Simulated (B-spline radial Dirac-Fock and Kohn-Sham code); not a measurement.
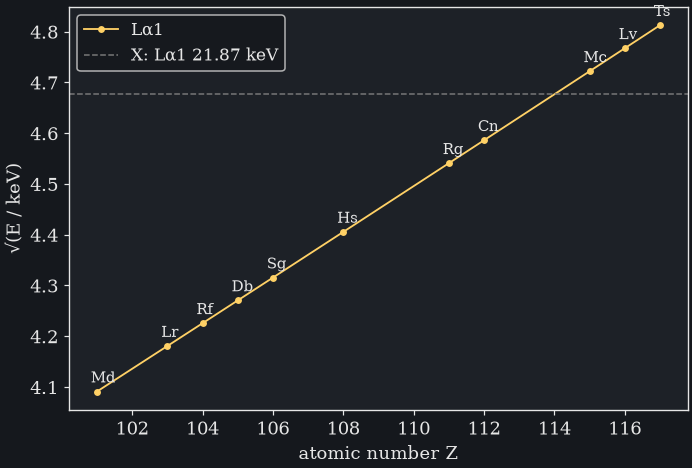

A Moseley plot: square roots of X-ray line energies of free neutral atoms against atomic number. Method: Dirac–Fock ΔSCF (average of configuration, Fermi nucleus, Breit and QED terms, no correlation) (computed with a B-spline radial code).

> The dashed line marks the Lα1 energy of an element X that is left out of the plot. Which element is it?

Flerovium, Z = 114: Lα1 = 21.87 keV falls between Cn (21.03 keV) and Mc (22.30 keV), and √E is nearly linear in Z.
